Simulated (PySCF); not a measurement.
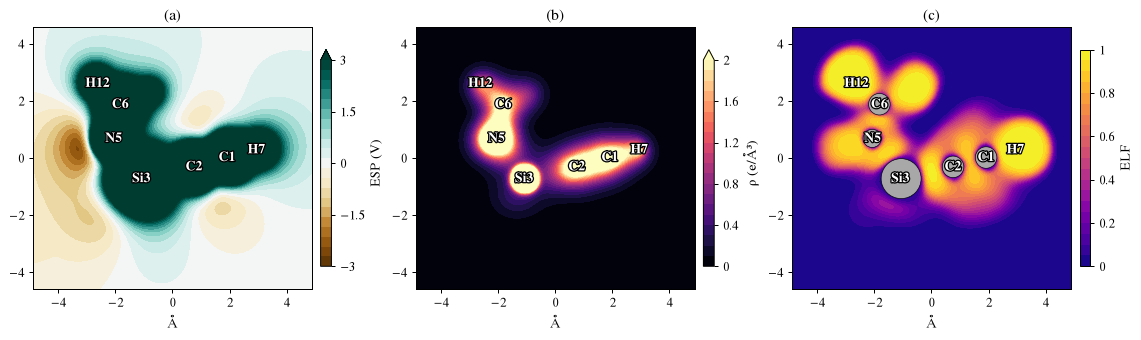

Figure 1: C3H6N2Si. (a) molecular electrostatic potential; (b) total electron density; (c) ELF on the plane of atoms C2, Si3 and N5. Grey discs cover the atomic cores in the ELF map.

Geometry: GFN2-xTB.

All numbers below come from PBE0/pcSseg-1, SCF density, gas phase, non-relativistic in PySCF 2.14.0.

```yaml
atoms:
  - { symbol: C, position_ang: [-0.2379, 1.3116, 2.3027] }
  - { symbol: C, position_ang: [-0.3654, 0.9610, 1.1596] }
  - { symbol: Si, position_ang: [-0.4872, 0.3546, -0.5994] }
  - { symbol: N, position_ang: [-1.7910, -0.7267, -0.8990] }
  - { symbol: N, position_ang: [0.8903, -0.5784, -1.0891] }
  - { symbol: C, position_ang: [2.0188, -0.7144, -0.5816] }
  - { symbol: H, position_ang: [-0.1388, 1.6305, 3.3013] }
  - { symbol: H, position_ang: [-0.5955, 1.5027, -1.4960] }
  - { symbol: H, position_ang: [-1.6690, -1.7107, -0.7276] }
  - { symbol: H, position_ang: [-2.7272, -0.4403, -0.6706] }
  - { symbol: H, position_ang: [2.3481, -0.2507, 0.3552] }
  - { symbol: H, position_ang: [2.7560, -1.3400, -1.0814] }
```

Question: What do the fields say about this system?

Answer:
- The section cuts through C, Si, N and H sites.
- C–C (1.20 Å): the density is about 2.8 e/Å³ at the midpoint; the ELF peaks at about 0.85 between the atoms: a short, multiple covalent bond.
- C–N (1.24 Å): ρ at the midpoint is about 2.9 e/Å³; the ELF peaks at about 0.90 between the atoms: a multiple bond.
- Si–N (1.73 Å): ρ at the midpoint is about 1.1 e/Å³; the ELF peaks at about 0.90 between the atoms (a polar covalent bond).
- C–Si (1.86 Å): ρ at the midpoint is about 0.91 e/Å³; the ELF peaks at about 0.95 between the atoms (a shared electron pair).
- C–H (1.05 Å): the density is about 2.2 e/Å³ at the midpoint; the ELF climbs to about 1 towards the hydrogen, as it does in any bond to H (an ordinary covalent bond to hydrogen).
- The ELF also peaks beside N5, away from the bonds: lone-pair regions.
- Outside the dense part of the molecule the potential is most negative (−2.5 V) near N5.

Timing: the PBE0/pcSseg-1 NMR shielding run behind this (12 atoms in its input) took 32 s (wall time) on one thread of Arm Neoverse N1, with a peak memory of 0.67 GiB. The host was shared with other jobs.
